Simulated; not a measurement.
```yaml
crystal:
  periodic: [false, false, false]
  atoms:
    - {symbol: Cl, position_ang: [-1.756152, 0.423395, -0.896785]}
    - {symbol: Si, position_ang: [0.024714, 0.025639, 0.171283]}
    - {symbol: I, position_ang: [1.527623, -1.291713, -1.134876]}
    - {symbol: H, position_ang: [-0.346606, -0.699124, 1.350686]}
    - {symbol: H, position_ang: [0.678733, 1.346199, 0.516851]}
basis:
  gaussian: {orbitals: def2-TZVPP}
hamiltonian: {xc: {name: wB97M-V}}
output: {forces: true}
```

Geometry: atoms displaced at random (about 0.04 Å) from a stationary point of PBE0-D4.

Work out the structure from the coordinates.

Formula ClH2ISi. SMILES: `Cl[SiH2]I`. Among its groups: Si–H bond. Coordination: 1 Si tetrahedral.

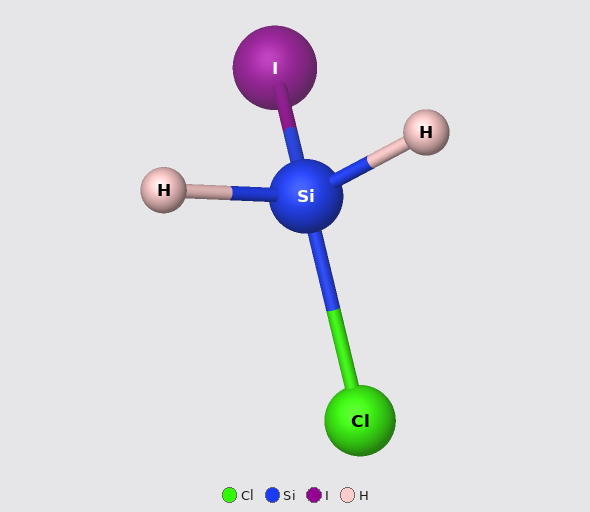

(Drawn from a calculation with the program.)

The wB97M-V/def2-TZVPP run behind this (5 atoms in its input) took 2.3 s (wall time) on 4 threads (processor not recorded). The program was a development build.
